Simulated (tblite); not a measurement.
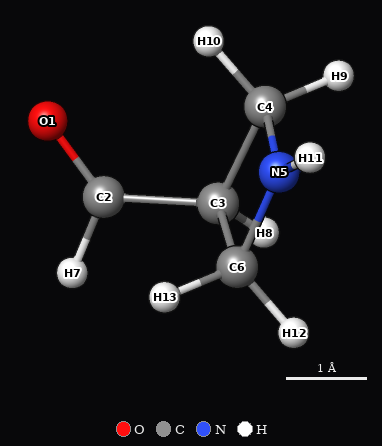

**Figure 1.** The structure as given in the input (ball-and-stick view, seen at a tilt; atoms are numbered from 1 in the order of the input). Bond lengths as drawn: C–C 1.50 to 1.55 Å, C–H 1.09 to 1.11 Å, C–N 1.43 to 1.44 Å, C–O 1.20 Å and H–N 1.00 Å.

**Saddle-point search, with input and output: C4H7NO**

System: C4H7NO.
Method: GFN2-xTB saddle search (eigenvector following) and harmonic vibrations, gas phase (tblite 0.8.0).

**Log**
```
step      E/eV     max force
  0    -518.49698   0.0355
  1    -518.49834   0.3720
  2    -518.49827   0.1089
  3    -518.49775   0.0181
  4    -518.49838   0.0293
  5    -518.49884   0.0453
  6    -518.49921   0.0332
  7    -518.49952   0.0703
  8    -518.49937   0.0166
  9    -518.49954   0.0236
 10    -518.49966   0.0282
 11    -518.49974   0.0193
 12    -518.49977   0.0175
 13    -518.49977   0.0014
lowest wavenumbers (cm-1): -656.7 63.6 148.8 235.3 345.8 625.6
```

**Trajectory as extended XYZ (Å, eV, eV/Å), 12 frames, from step=0 to step=13**
```
13
Properties=species:S:1:pos:R:3:forces:R:3 step=0 energy=-518.49698
O    -2.3391    0.3056   -0.7254   -0.0080  -0.0110  -0.0060
C    -1.7142    0.1917    0.2897   -0.0290   0.0000  -0.0140
C    -0.3479   -0.4010    0.4231   -0.0010   0.0020  -0.0020
C     0.3674   -0.7742   -0.8869    0.0140  -0.0060  -0.0040
N     1.3315    0.2481   -0.5948    0.0010   0.0000   0.0020
C     0.7504    0.6718    0.6405    0.0070  -0.0040   0.0060
H    -2.1173    0.5613    1.2551    0.0050   0.0170   0.0170
H    -0.3584   -1.1757    1.1894   -0.0020  -0.0030   0.0020
H     0.7690   -1.7948   -0.9196   -0.0050  -0.0270   0.0010
H    -0.2427   -0.5994   -1.7821    0.0050   0.0080  -0.0020
H     2.1525    0.5458   -1.0747    0.0030   0.0250  -0.0250
H     1.3717    0.5141    1.5325    0.0030  -0.0070   0.0290
H     0.3772    1.7069    0.6530    0.0070   0.0060  -0.0040
13
Properties=species:S:1:pos:R:3:forces:R:3 step=1 energy=-518.49834
O    -2.3822    0.2157   -0.7181    0.1810   0.0040   0.3250
C    -1.7174    0.1929    0.2826   -0.1890   0.0300  -0.1950
C    -0.3496   -0.3980    0.4187   -0.0180   0.0110   0.0030
C     0.3697   -0.7689   -0.8901    0.0070   0.0000  -0.0020
N     1.3283    0.2579   -0.5938    0.0020   0.0020   0.0040
C     0.7547    0.6631    0.6522    0.0040  -0.0010  -0.0010
H    -2.0804    0.6505    1.2316    0.0140  -0.0400  -0.1270
H    -0.3733   -1.1796    1.1788   -0.0010   0.0010  -0.0030
H     0.7745   -1.7890   -0.9211   -0.0020  -0.0080   0.0010
H    -0.2371   -0.5968   -1.7879    0.0020   0.0030   0.0000
H     2.1434    0.5671   -1.0775   -0.0020   0.0060  -0.0050
H     1.3785    0.4839    1.5396   -0.0030  -0.0020   0.0020
H     0.3909    1.7012    0.6849    0.0050  -0.0060  -0.0020
13
Properties=species:S:1:pos:R:3:forces:R:3 step=2 energy=-518.49827
O    -2.3519    0.2763   -0.7242   -0.0560  -0.0080  -0.0930
C    -1.7150    0.1938    0.2850    0.0390  -0.0040   0.0490
C    -0.3489   -0.4004    0.4221    0.0050  -0.0020  -0.0010
C     0.3690   -0.7740   -0.8866    0.0060  -0.0030  -0.0020
N     1.3263    0.2558   -0.5973    0.0000   0.0000   0.0010
C     0.7527    0.6669    0.6461    0.0030  -0.0020   0.0030
H    -2.1042    0.5967    1.2421   -0.0010   0.0180   0.0410
H    -0.3671   -1.1772    1.1865   -0.0010  -0.0020   0.0010
H     0.7759   -1.7933   -0.9142   -0.0020  -0.0100  -0.0010
H    -0.2403   -0.6063   -1.7835    0.0030   0.0040  -0.0010
H     2.1415    0.5623   -1.0823    0.0000   0.0100  -0.0090
H     1.3774    0.4959    1.5341    0.0010  -0.0040   0.0130
H     0.3847    1.7035    0.6723    0.0030   0.0020  -0.0010
13
Properties=species:S:1:pos:R:3:forces:R:3 step=3 energy=-518.49775
O    -2.3465    0.2925   -0.7255   -0.0010  -0.0110   0.0060
C    -1.7156    0.1928    0.2874   -0.0150   0.0010  -0.0100
C    -0.3487   -0.3999    0.4220   -0.0010   0.0010  -0.0010
C     0.3687   -0.7743   -0.8868    0.0050  -0.0020  -0.0020
N     1.3285    0.2530   -0.5972   -0.0010   0.0010   0.0020
C     0.7520    0.6697    0.6430    0.0030  -0.0020   0.0030
H    -2.1122    0.5758    1.2510    0.0050   0.0120   0.0010
H    -0.3629   -1.1754    1.1877   -0.0020  -0.0010   0.0000
H     0.7722   -1.7949   -0.9156   -0.0010  -0.0090   0.0000
H    -0.2403   -0.6034   -1.7834    0.0020   0.0030  -0.0010
H     2.1480    0.5535   -1.0788    0.0000   0.0110  -0.0090
H     1.3741    0.5044    1.5338    0.0010  -0.0050   0.0100
H     0.3826    1.7061    0.6621    0.0040   0.0010   0.0010
13
Properties=species:S:1:pos:R:3:forces:R:3 step=4 energy=-518.49838
O    -2.3532    0.2762   -0.7256    0.0090  -0.0100   0.0260
C    -1.7156    0.1942    0.2849   -0.0190   0.0040  -0.0170
C    -0.3491   -0.3998    0.4216   -0.0020   0.0010   0.0000
C     0.3695   -0.7742   -0.8867    0.0030   0.0000  -0.0010
N     1.3259    0.2568   -0.5982    0.0000   0.0010   0.0010
C     0.7531    0.6670    0.6461    0.0020  -0.0010   0.0010
H    -2.1044    0.5958    1.2445    0.0060   0.0060  -0.0110
H    -0.3677   -1.1766    1.1862   -0.0010  -0.0010  -0.0010
H     0.7760   -1.7938   -0.9132   -0.0010  -0.0030   0.0000
H    -0.2393   -0.6070   -1.7841    0.0010   0.0020   0.0000
H     2.1418    0.5625   -1.0827   -0.0020   0.0050  -0.0030
H     1.3772    0.4949    1.5346    0.0000  -0.0030   0.0030
H     0.3860    1.7040    0.6726    0.0030  -0.0020   0.0010
13
Properties=species:S:1:pos:R:3:forces:R:3 step=5 energy=-518.49884
O    -2.3602    0.2591   -0.7248    0.0170  -0.0090   0.0410
C    -1.7155    0.1953    0.2826   -0.0240   0.0050  -0.0240
C    -0.3495   -0.3998    0.4212   -0.0020   0.0020   0.0010
C     0.3700   -0.7737   -0.8868    0.0010   0.0010  -0.0010
N     1.3239    0.2596   -0.5984    0.0020   0.0010   0.0010
C     0.7540    0.6645    0.6490    0.0010   0.0000   0.0010
H    -2.0966    0.6156    1.2376    0.0060   0.0010  -0.0180
H    -0.3718   -1.1778    1.1846   -0.0010   0.0000  -0.0010
H     0.7790   -1.7925   -0.9119   -0.0010  -0.0010  -0.0010
H    -0.2387   -0.6091   -1.7846    0.0010   0.0020   0.0000
H     2.1366    0.5702   -1.0855   -0.0020   0.0010   0.0000
H     1.3799    0.4866    1.5353   -0.0010  -0.0020   0.0010
H     0.3888    1.7019    0.6818    0.0020  -0.0020   0.0010
13
Properties=species:S:1:pos:R:3:forces:R:3 step=7 energy=-518.49952
O    -2.3834    0.2116   -0.7151    0.0330  -0.0030   0.0620
C    -1.7177    0.1941    0.2809   -0.0340   0.0060  -0.0380
C    -0.3499   -0.3974    0.4190   -0.0040   0.0020   0.0000
C     0.3703   -0.7692   -0.8893    0.0010   0.0010  -0.0010
N     1.3259    0.2611   -0.5955    0.0000   0.0000   0.0000
C     0.7559    0.6615    0.6537    0.0000   0.0000   0.0000
H    -2.0795    0.6567    1.2239    0.0030  -0.0050  -0.0230
H    -0.3763   -1.1794    1.1785    0.0000   0.0000  -0.0010
H     0.7773   -1.7888   -0.9173    0.0000   0.0000  -0.0010
H    -0.2364   -0.6008   -1.7878    0.0000   0.0010   0.0000
H     2.1385    0.5734   -1.0815    0.0000   0.0000   0.0000
H     1.3812    0.4774    1.5392    0.0000  -0.0010   0.0000
H     0.3942    1.6999    0.6914    0.0000   0.0000   0.0000
13
Properties=species:S:1:pos:R:3:forces:R:3 step=8 energy=-518.49937
O    -2.3749    0.2280   -0.7188    0.0050  -0.0050   0.0150
C    -1.7167    0.1950    0.2809   -0.0080   0.0010  -0.0080
C    -0.3498   -0.3984    0.4199   -0.0010   0.0010   0.0000
C     0.3703   -0.7711   -0.8882    0.0000   0.0010   0.0000
N     1.3244    0.2613   -0.5969    0.0010   0.0000   0.0010
C     0.7554    0.6621    0.6524    0.0000   0.0000   0.0000
H    -2.0850    0.6441    1.2274    0.0020   0.0020  -0.0070
H    -0.3756   -1.1791    1.1807    0.0000   0.0000  -0.0010
H     0.7790   -1.7901   -0.9144   -0.0010   0.0000  -0.0010
H    -0.2372   -0.6053   -1.7865    0.0000   0.0010   0.0000
H     2.1359    0.5744   -1.0842    0.0000   0.0000   0.0010
H     1.3815    0.4790    1.5376    0.0000  -0.0010   0.0000
H     0.3926    1.7001    0.6900    0.0010   0.0000   0.0010
13
Properties=species:S:1:pos:R:3:forces:R:3 step=9 energy=-518.49954
O    -2.3826    0.2127   -0.7150    0.0100  -0.0040   0.0210
C    -1.7176    0.1943    0.2807   -0.0110   0.0020  -0.0120
C    -0.3499   -0.3975    0.4191   -0.0010   0.0010   0.0000
C     0.3703   -0.7694   -0.8892    0.0000   0.0010   0.0000
N     1.3256    0.2613   -0.5957    0.0000   0.0000   0.0000
C     0.7559    0.6615    0.6537    0.0000   0.0000   0.0000
H    -2.0799    0.6562    1.2234    0.0020   0.0010  -0.0080
H    -0.3765   -1.1795    1.1786    0.0000   0.0000  -0.0010
H     0.7777   -1.7889   -0.9168    0.0000   0.0000  -0.0010
H    -0.2364   -0.6015   -1.7877    0.0000   0.0010   0.0000
H     2.1379    0.5740   -1.0820    0.0000   0.0000   0.0010
H     1.3814    0.4771    1.5390    0.0000  -0.0010   0.0000
H     0.3942    1.6998    0.6918    0.0000   0.0000   0.0000
13
Properties=species:S:1:pos:R:3:forces:R:3 step=10 energy=-518.49966
O    -2.3902    0.1974   -0.7109    0.0130  -0.0020   0.0250
C    -1.7186    0.1935    0.2806   -0.0130   0.0020  -0.0150
C    -0.3501   -0.3965    0.4183   -0.0010   0.0010   0.0000
C     0.3703   -0.7677   -0.8902    0.0000   0.0000   0.0000
N     1.3269    0.2611   -0.5944    0.0000   0.0000   0.0000
C     0.7565    0.6609    0.6549    0.0000   0.0000   0.0000
H    -2.0750    0.6680    1.2192    0.0010  -0.0010  -0.0090
H    -0.3772   -1.1798    1.1765    0.0000   0.0000  -0.0010
H     0.7761   -1.7877   -0.9194    0.0000   0.0000   0.0000
H    -0.2357   -0.5975   -1.7888    0.0000   0.0010   0.0000
H     2.1400    0.5734   -1.0797    0.0000   0.0000   0.0000
H     1.3812    0.4754    1.5405    0.0000   0.0000   0.0000
H     0.3957    1.6995    0.6935    0.0000   0.0000   0.0000
13
Properties=species:S:1:pos:R:3:forces:R:3 step=11 energy=-518.49974
O    -2.3977    0.1821   -0.7065    0.0090  -0.0010   0.0170
C    -1.7195    0.1927    0.2804   -0.0090   0.0010  -0.0100
C    -0.3502   -0.3955    0.4175   -0.0010   0.0000   0.0000
C     0.3703   -0.7659   -0.8912    0.0000   0.0000   0.0000
N     1.3282    0.2610   -0.5931    0.0000   0.0000   0.0000
C     0.7570    0.6603    0.6560    0.0000   0.0000   0.0000
H    -2.0702    0.6799    1.2147    0.0010  -0.0010  -0.0060
H    -0.3780   -1.1802    1.1744    0.0000   0.0000   0.0000
H     0.7746   -1.7865   -0.9220    0.0000   0.0000   0.0000
H    -0.2350   -0.5935   -1.7900    0.0000   0.0000   0.0000
H     2.1420    0.5728   -1.0774    0.0000   0.0000   0.0000
H     1.3811    0.4736    1.5419    0.0000   0.0000   0.0000
H     0.3973    1.6993    0.6952    0.0000   0.0000   0.0000
13
Properties=species:S:1:pos:R:3:forces:R:3 step=13 energy=-518.49977
O    -2.4054    0.1662   -0.7015    0.0010   0.0000   0.0010
C    -1.7205    0.1919    0.2803   -0.0010   0.0000  -0.0010
C    -0.3503   -0.3945    0.4167    0.0000   0.0000   0.0000
C     0.3702   -0.7641   -0.8923    0.0000   0.0000   0.0000
N     1.3295    0.2609   -0.5918    0.0000   0.0000   0.0000
C     0.7576    0.6597    0.6573    0.0000   0.0000   0.0000
H    -2.0653    0.6922    1.2095    0.0000   0.0000   0.0000
H    -0.3788   -1.1807    1.1722    0.0000   0.0000   0.0000
H     0.7731   -1.7852   -0.9247    0.0000   0.0000   0.0000
H    -0.2342   -0.5893   -1.7912    0.0000   0.0000   0.0000
H     2.1442    0.5722   -1.0750    0.0000   0.0000   0.0000
H     1.3809    0.4717    1.5434    0.0000   0.0000   0.0000
H     0.3989    1.6990    0.6970    0.0000   0.0000   0.0000
```

This output came from the following input.

**Input**
```
{"job": {"xc": "GFN2-xTB", "basis": "xTB", "kind": "saddle"}, "charge": 0, "multiplicity": 1}
O     -2.339051     0.305598    -0.725417
C     -1.714231     0.191663     0.289699
C     -0.347891    -0.401005     0.423102
C      0.367405    -0.774244    -0.886854
N      1.331484     0.248127    -0.594785
C      0.750361     0.671765     0.640527
H     -2.117322     0.561265     1.255145
H     -0.358440    -1.175733     1.189415
H      0.769027    -1.794832    -0.919569
H     -0.242725    -0.599416    -1.782052
H      2.152530     0.545770    -1.074749
H      1.371663     0.514119     1.532507
H      0.377190     1.706922     0.653031
```

The first line tells a small driver script what to run in tblite; the rest is the geometry in Å.

Command:
```bash
OMP_NUM_THREADS=1 python <driver script> task.json out
```

**Summary**

- outcome: converged
- total energy: −518.4998 eV
- point group: C1
- hardware: 1 CPU thread, shared host
- wall time: 1.6 s
- peak memory: 0.19 GiB

Hardware: one thread of Arm Neoverse V2. The machine was shared with other jobs.
